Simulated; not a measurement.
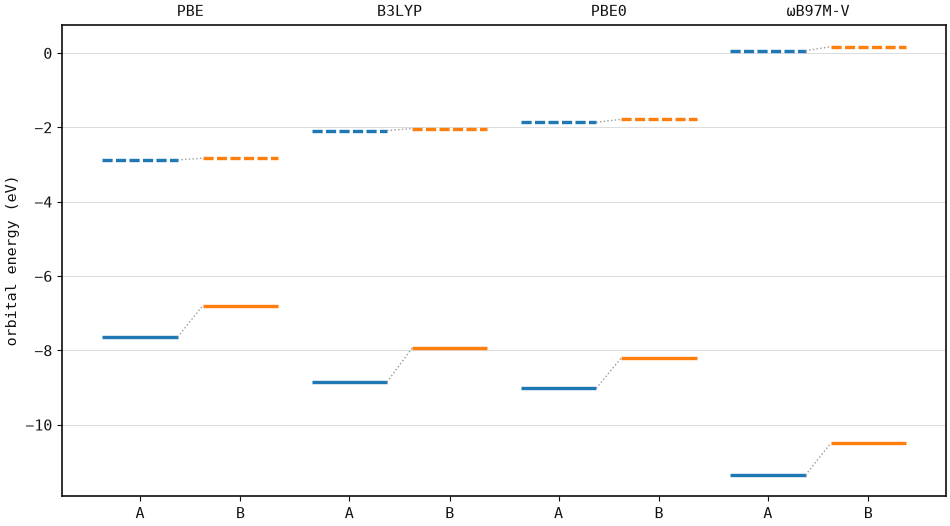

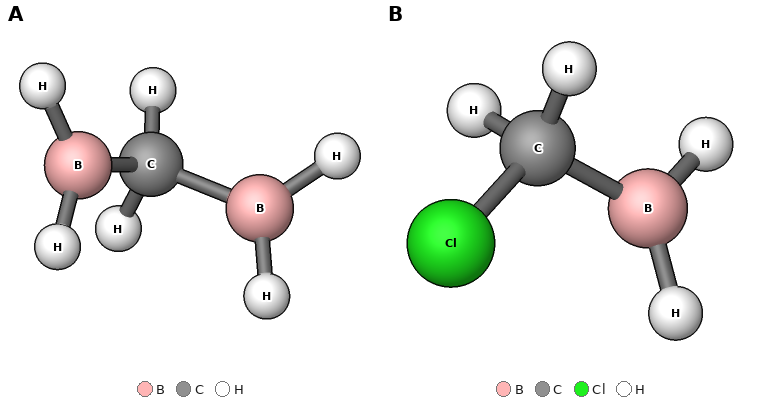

One change: A, CH₆B₂ (SMILES BCB), becomes B, CH₄BCl (SMILES BCCl). BH₂ on C is replaced by Cl. HOMO (solid) and LUMO (dashed) computed in def2-TZVPP at PBE0-D4/def2-TZVP geometries, both minima by their frequencies, gas phase. Empty levels above zero depend strongly on the basis.

### What does the change do to HOMO and LUMO?

PBE: the HOMO rises by 0.85 eV, the LUMO rises by 0.05 eV, and the separation goes from 4.76 to 3.97 eV. B3LYP: the HOMO rises by 0.92 eV, the LUMO rises by 0.06 eV, and the separation goes from 6.77 to 5.91 eV. PBE0: the HOMO rises by 0.82 eV, the LUMO rises by 0.08 eV, and the separation goes from 7.16 to 6.41 eV. ωB97M-V: the HOMO rises by 0.85 eV, the LUMO rises by 0.11 eV, and the separation goes from 11.42 to 10.67 eV.

### Do the functionals agree on the effect?

They agree on the direction for both levels; the HOMO shift lies between 0.82 and 0.92 eV and the LUMO shift between 0.05 and 0.11 eV, while the separations themselves differ by up to 6.7 eV between functionals.
